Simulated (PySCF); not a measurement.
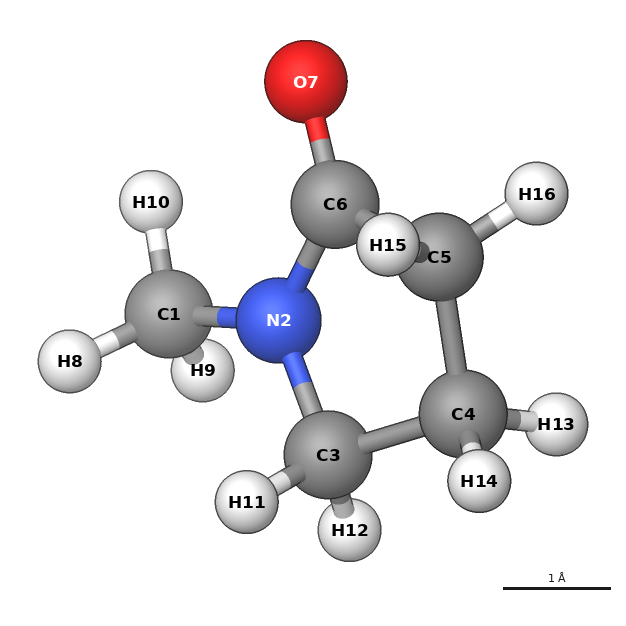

Orthographic view with a scale bar. The geometry was computed by an optimisation with GFN2-xTB. No frequency run is at hand to confirm it as a minimum.

Reconstruct the coordinates (Å) as seen: x to the right, y up, z towards the viewer, origin at the mean of the atomic positions.

```xyz
16
C5H9NO
C   -1.52   0.19  -1.48
N   -0.49   0.13  -0.48
C   -0.03  -1.12   0.05
C    1.24  -0.74   0.83
C    1.01   0.73   1.18
C    0.04   1.22   0.12
O   -0.24   2.37  -0.14
H   -2.45  -0.25  -1.12
H   -1.20  -0.33  -2.39
H   -1.69   1.24  -1.72
H   -0.79  -1.57   0.71
H    0.17  -1.83  -0.76
H    2.11  -0.84   0.18
H    1.39  -1.37   1.70
H    0.53   0.84   2.15
H    1.92   1.32   1.18
```

Cost: the TDDFT CAM-B3LYP/def2-SVPD run behind this (16 atoms in its input) took 38 s of wall time on one thread (processor not recorded).
